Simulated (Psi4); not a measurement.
## Single-point calculation, with input and output: CHClFNSi (charge +1)

- system: CHClFNSi, charge +1, multiplicity 2
- method: wB97X-D/def2-SVPD, UKS (Psi4 1.11)

The geometry was optimised with wB97X-D/def2-SVPD.

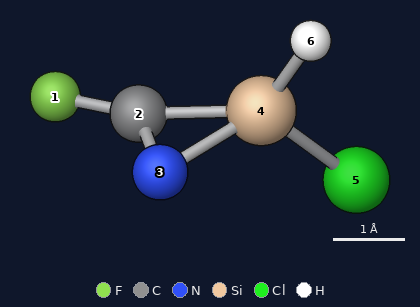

The structure (ball-and-stick view, seen at a tilt; atoms are numbered from 1 in the order of the input).

**Summary**

- outcome: converged
- total energy: −942.182754 hartree
- dispersion energy: −0.001436 hartree
- basis functions: 122
- ⟨S²⟩: 0.756
- hardware: 1 thread of AMD EPYC (Zen 5), 32 GiB of memory available, shared host
- wall time: 11 s
- peak memory: 0.78 GiB

**Input (calc.inp)**
```
memory 1.6 GB

molecule molecule1 {
  1 2
  F
  C 1 1.311991
  N 2 1.272161 1 128.08107
  Si 2 1.768289 3 69.92247 1 -178.73036
  Cl 4 2.048528 2 122.50589 3 99.31631
  H 4 1.469499 2 125.67091 3 -99.11147
  symmetry c1
}

set {
  basis     def2-SVPD
  reference uks
}

energy('wb97x-d')
```

Launch command:
```bash
psi4 -i calc.inp -o calc.out -n 1
```

**Output**
```
Psi4 1.11 release

   => Loading Basis Set <=

    Name: DEF2-SVPD
    Role: ORBITAL
    Keyword: BASIS

   => WB97X-D: Empirical Dispersion <=

    Chai and Head-Gordon Dispersion Correction

        s6 =       1.000000

         ---------------------------------------------------------
                                   SCF
                              UKS Reference
                        1 Threads,   1525 MiB Core
         ---------------------------------------------------------

  ==> Geometry <==

    Molecular point group: c1
    Full point group: C1

    Geometry (in Angstrom), charge = 1, multiplicity = 2:

       Center              X                  Y                   Z               Mass
    ------------   -----------------  -----------------  -----------------  -----------------
         F           -0.565934091020    -0.383250510374    -2.476837951902    18.998403162730
         C           -0.565934091020    -0.383250510374    -1.164846951902    12.000000000000
         N           -0.565934091020    -1.384617846752    -0.380208775699    14.003074004430
         SI          -0.529134148629     0.163033256729     0.516541104902    27.976926534650
         CL           1.200294741753     0.745788359643     1.447099630691    34.968852682000
         H           -1.688301705742     0.623647222689     1.293453365006     1.007825032230

  Running in c1 symmetry.

  Rotational constants: A =      0.30619  B =      0.05504  C =      0.05138 [cm^-1]
  Rotational constants: A =   9179.27727  B =   1650.02043  C =   1540.34386 [MHz]
  Nuclear repulsion =  256.144815797255546

  Charge       = 1
  Multiplicity = 2
  Electrons    = 53
  Nalpha       = 27
  Nbeta        = 26

  ==> Algorithm <==

  SCF Algorithm Type is DF.
  DIIS enabled.
  MOM disabled.
  Fractional occupation disabled.
  Guess Type is SAD.
  Energy threshold   = 1.00e-06
  Density threshold  = 1.00e-06
  Integral threshold = 1.00e-12

  ==> Primary Basis <==

  Basis Set: DEF2-SVPD
    Blend: DEF2-SVPD
    Number of shells: 50
    Number of basis functions: 122
    Number of Cartesian functions: 132
    Spherical Harmonics?: true
    Max angular momentum: 2

  ==> DFT Potential <==

   => LibXC <=

    Version 7.1.2

   => Composite Functional: WB97X-D <=

    wB97X-D Hyb-GGA Exchange-Correlation Functional

    Deriv               =              1
    GGA                 =           TRUE
    Meta                =          FALSE

    Exchange Hybrid     =           TRUE
    MP2 Hybrid          =          FALSE

   => Exchange-Correlation Functionals <=

    1.0000   wB97X-D range-separated functional

   => Exact (HF) Exchange <=

    0.7780            HF,LR [omega = 0.2000]
    0.2220               HF

   => LibXC Density Thresholds  <==

    XC_HYB_GGA_XC_WB97X_D:  1.00E-14

   => Molecular Quadrature <=

    Radial Scheme          =       TREUTLER
    Pruning Scheme         =           NONE
    Nuclear Scheme         =       TREUTLER

    Blocking Scheme        =         OCTREE
    BS radius alpha        =              1
    Pruning alpha          =              1
    Radial Points          =             75
    Spherical Points       =            302
    Total Points           =         130732
    Total Blocks           =           1046
    Max Points             =            256
    Max Functions          =            119
    Weights Tolerance      =       1.00E-15

   => Loading Basis Set <=

    Name: (DEF2-SVPD AUX)
    Role: JKFIT
    Keyword: DF_BASIS_SCF

  ==> Integral Setup <==

  DFHelper Memory: AOs need 0.169 GiB; user supplied 0.733 GiB.
  SCF_SUBTYPE=INCORE selected. In-core MEM_DF algorithm will be used.
  Using in-core AOs.

  ==> MemDFJK: Density-Fitted J/K Matrices <==

    J tasked:                   Yes
    K tasked:                   Yes
    wK tasked:                  Yes
    Omega:                2.000E-01
    Memory [MiB]:               750
    Algorithm:                 Core
    Schwarz Cutoff:           1E-12
    Mask sparsity (%):       1.8947
    Fitting Condition:        1E-10

   => Auxiliary Basis Set <=

  Basis Set: (DEF2-SVPD AUX)
    Blend: DEF2-UNIVERSAL-JKFIT
    Number of shells: 157
    Number of basis functions: 503
    Number of Cartesian functions: 605
    Spherical Harmonics?: true
    Max angular momentum: 4

  Cached 100.0% of DFT collocation blocks in 0.384 [GiB].

  Minimum eigenvalue in the overlap matrix is 5.4490111943E-04.
  Reciprocal condition number of the overlap matrix is 6.7912068403E-05.
    Using symmetric orthogonalization.

  ==> Pre-Iterations <==

  SCF Guess: Superposition of Atomic Densities via on-the-fly atomic UHF (no occupation information).

   -------------------------
    Irrep   Nso     Nmo
   -------------------------
     A        122     122
   -------------------------
    Total     122     122
   -------------------------

  ==> Iterations <==

                           Total Energy        Delta E     RMS |[F,P]|

   @DF-UKS iter SAD:  -942.28754877769734   -9.42288e+02   0.00000e+00
   @DF-UKS iter   1:  -942.07969962651316    2.07849e-01   3.72604e-03 DIIS/ADIIS
   @DF-UKS iter   2:  -941.99948650752378    8.02131e-02   5.26219e-03 DIIS/ADIIS
   @DF-UKS iter   3:  -942.17870577248073   -1.79219e-01   5.49125e-04 DIIS/ADIIS
   @DF-UKS iter   4:  -942.18093880613651   -2.23303e-03   3.86499e-04 DIIS/ADIIS
   @DF-UKS iter   5:  -942.18210724072651   -1.16843e-03   1.07145e-04 DIIS/ADIIS
   @DF-UKS iter   6:  -942.18241240281827   -3.05162e-04   6.54699e-05 DIIS
   @DF-UKS iter   7:  -942.18260317537408   -1.90773e-04   3.70318e-05 DIIS
   @DF-UKS iter   8:  -942.18273546196053   -1.32287e-04   1.50217e-05 DIIS
   @DF-UKS iter   9:  -942.18274971360711   -1.42516e-05   7.43295e-06 DIIS
   @DF-UKS iter  10:  -942.18275301691881   -3.30331e-06   2.81505e-06 DIIS
   @DF-UKS iter  11:  -942.18275351471277   -4.97794e-07   1.41624e-06 DIIS
   @DF-UKS iter  12:  -942.18275366765090   -1.52938e-07   6.74798e-07 DIIS
  Energy and wave function converged.

  ==> Post-Iterations <==

   Electrons on quadrature grid:
      Nalpha   =   27.0000028505 ; deviation = 2.851e-06
      Nbeta    =   26.0000033854 ; deviation = 3.385e-06
      Ntotal   =   53.0000062360 ; deviation = 6.236e-06

   @Spin Contamination Metric:   6.236885691E-03
   @S^2 Expected:                7.500000000E-01
   @S^2 Observed:                7.562368857E-01
   @S   Expected:                5.000000000E-01
   @S   Observed:                5.000000000E-01

    Orbital Energies [Eh]
    ---------------------

    Alpha Occupied:

       1A   -101.923846     2A    -66.622348     3A    -25.130628
       4A    -14.794167     5A    -10.731809     6A     -9.826611
       7A     -7.578679     8A     -7.573317     9A     -7.570995
      10A     -5.744290    11A     -4.095688    12A     -4.092887
      13A     -4.088940    14A     -1.610549    15A     -1.361331
      16A     -1.158922    17A     -0.975925    18A     -0.942616
      19A     -0.854614    20A     -0.841774    21A     -0.816233
      22A     -0.748366    23A     -0.742050    24A     -0.683421
      25A     -0.681221    26A     -0.638115    27A     -0.631985

    Alpha Virtual:

      28A     -0.233606    29A     -0.194528    30A     -0.158835
      31A     -0.096651    32A     -0.091576    33A     -0.054770
      34A     -0.039013    35A     -0.016888    36A     -0.004842
      37A     -0.002038    38A      0.011399    39A      0.019008
      40A      0.023111    41A      0.041118    42A      0.056742
      43A      0.060414    44A      0.082253    45A      0.091051
      46A      0.104399    47A      0.115443    48A      0.149640
      49A      0.152976    50A      0.160877    51A      0.175846
      52A      0.189341    53A      0.196902    54A      0.215713
      55A      0.218409    56A      0.241616    57A      0.252419
      58A      0.259263    59A      0.284373    60A      0.286467
      61A      0.302148    62A      0.324983    63A      0.330878
      64A      0.350052    65A      0.369768    66A      0.378224
      67A      0.400806    68A      0.420663    69A      0.487752
      70A      0.491714    71A      0.514962    72A      0.537195
      73A      0.570040    74A      0.577475    75A      0.584514
      76A      0.602052    77A      0.625489    78A      0.638106
      79A      0.653518    80A      0.661407    81A      0.702038
      82A      0.727795    83A      0.744839    84A      0.776767
      85A      0.790356    86A      0.826797    87A      0.857214
      88A      0.859776    89A      0.871699    90A      0.894754
      91A      0.960417    92A      0.985167    93A      0.999038
      94A      1.017459    95A      1.038174    96A      1.074169
      97A      1.137195    98A      1.169832    99A      1.310579
     100A      1.387675   101A      1.420286   102A      1.466196
     103A      1.572021   104A      1.612483   105A      1.648464
     106A      1.698208   107A      1.741989   108A      1.818157
     109A      2.022033   110A      2.029237   111A      2.150178
     112A      2.154510   113A      2.195639   114A      2.351717
     115A      2.496826   116A      2.629890   117A      2.960032
     118A      3.169397   119A      3.179240   120A      3.283778
     121A      3.386750   122A      3.842844

    Beta Occupied:

       1A   -101.923429     2A    -66.621928     3A    -25.128440
       4A    -14.782594     5A    -10.729354     6A     -9.826144
       7A     -7.578441     8A     -7.571757     9A     -7.570693
      10A     -5.743941    11A     -4.093810    12A     -4.092891
      13A     -4.088795    14A     -1.604298    15A     -1.337083
      16A     -1.156303    17A     -0.962431    18A     -0.907695
      19A     -0.851020    20A     -0.812386    21A     -0.803989
      22A     -0.741762    23A     -0.726071    24A     -0.677185
      25A     -0.644502    26A     -0.631938

    Beta Virtual:

      27A     -0.384229    28A     -0.219237    29A     -0.177845
      30A     -0.152837    31A     -0.092377    32A     -0.084862
      33A     -0.051038    34A     -0.036873    35A     -0.015322
      36A     -0.003308    37A      0.000275    38A      0.013955
      39A      0.020472    40A      0.028236    41A      0.044145
      42A      0.058412    43A      0.061705    44A      0.084652
      45A      0.095006    46A      0.108858    47A      0.118228
      48A      0.152121    49A      0.155797    50A      0.164540
      51A      0.177644    52A      0.194113    53A      0.198471
      54A      0.216432    55A      0.221508    56A      0.243139
      57A      0.256236    58A      0.262318    59A      0.286871
      60A      0.289430    61A      0.303170    62A      0.329504
      63A      0.336692    64A      0.354149    65A      0.373817
      66A      0.382894    67A      0.403794    68A      0.422442
      69A      0.490785    70A      0.493176    71A      0.519178
      72A      0.542173    73A      0.571966    74A      0.579286
      75A      0.586108    76A      0.603787    77A      0.628188
      78A      0.641025    79A      0.655475    80A      0.662672
      81A      0.703297    82A      0.729088    83A      0.746746
      84A      0.781163    85A      0.803839    86A      0.829305
      87A      0.858660    88A      0.862233    89A      0.875320
      90A      0.898877    91A      0.968816    92A      0.993456
      93A      1.011214    94A      1.023005    95A      1.045917
      96A      1.076576    97A      1.139078    98A      1.182940
      99A      1.322497   100A      1.390510   101A      1.424438
     102A      1.476179   103A      1.583649   104A      1.616979
     105A      1.651542   106A      1.704953   107A      1.751350
     108A      1.823316   109A      2.031864   110A      2.035531
     111A      2.158222   112A      2.165260   113A      2.228183
     114A      2.383538   115A      2.516740   116A      2.667610
     117A      2.985479   118A      3.171747   119A      3.181663
     120A      3.287634   121A      3.396963   122A      3.849066

    Final Occupation by Irrep:
              A
    DOCC [    26 ]
    SOCC [     1 ]
    NA   [    27 ]
    NB   [    26 ]

  @DF-UKS Final Energy:  -942.18275366765090

   => Energetics <=

    Nuclear Repulsion Energy =            256.1448157972555464
    One-Electron Energy =               -1796.9581494219264641
    Two-Electron Energy =                 650.5020757128103241
    DFT Exchange-Correlation Energy =     -51.8700599603849071
    Empirical Dispersion Energy =          -0.0014357954053159
    VV10 Nonlocal Energy =                  0.0000000000000000
    Total Energy =                       -942.1827536676508998

  UHF NO Occupations:
  HONO-2 :   25  A 1.9993761
  HONO-1 :   26  A 1.9981833
  HONO-0 :   27  A 1.0000000
  LUNO+0 :   28  A 0.0018167
  LUNO+1 :   29  A 0.0006239
  LUNO+2 :   30  A 0.0002701
  LUNO+3 :   31  A 0.0001907

Computation Completed

Properties will be evaluated at   0.000000,   0.000000,   0.000000 [a0]

Properties computed using the SCF density matrix

 Multipole Moments:

 ------------------------------------------------------------------------------------
     Multipole            Electronic (a.u.)      Nuclear  (a.u.)        Total (a.u.)
 ------------------------------------------------------------------------------------

 L = 1.  Multiply by 2.5417464519 to convert [e a0] to [Debye]
 Dipole X            :          1.1934776           -2.1575366           -0.9640589
 Dipole Y            :         -0.1594623            0.2710479            0.1115856
 Dipole Z            :         -2.1349256            2.2367514            0.1018258
 Magnitude           :                                                    0.9758225

 ------------------------------------------------------------------------------------

	total time  =         10 seconds =       0.17 minutes

    Psi4 run time: 0:00:10.33
```
